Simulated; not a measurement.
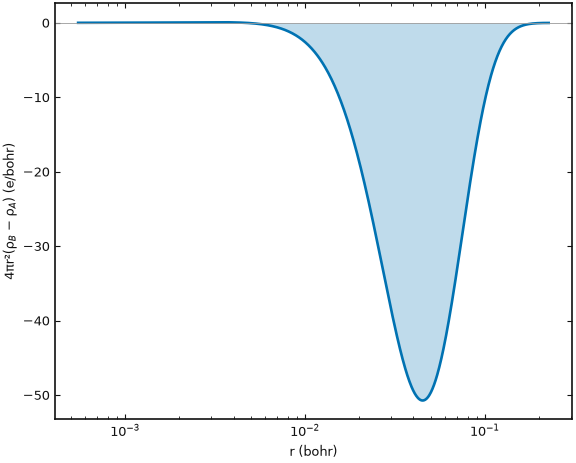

Two charge states of uranium were computed: U⁸⁴⁺ in [He] 2s2 2p4 (high spin); U⁸⁷⁺ in [He] 2s2 2p1 (high spin). The calculation used the in-house radial solver at this level: non-relativistic Kohn-Sham, TPSS, spin-polarised, spherical densities, point nucleus.

The plot shows the radial density of run B less that of run A; on the logarithmic r axis, areas aren't charges.

Question: Assign A and B and describe the change of the density.

Answer: A is U⁸⁴⁺ in [He] 2s2 2p4 (high spin); B is U⁸⁷⁺ in [He] 2s2 2p1 (high spin). B holds hardly more charge than A anywhere and 3.0 electrons fewer where it is negative (most at r = 0.045 bohr), a net change of −3. The energy of B less that of A is 78.19 keV.

Run times: two timed runs behind this needed 0.05 s of wall time each, on one thread (processor not recorded).
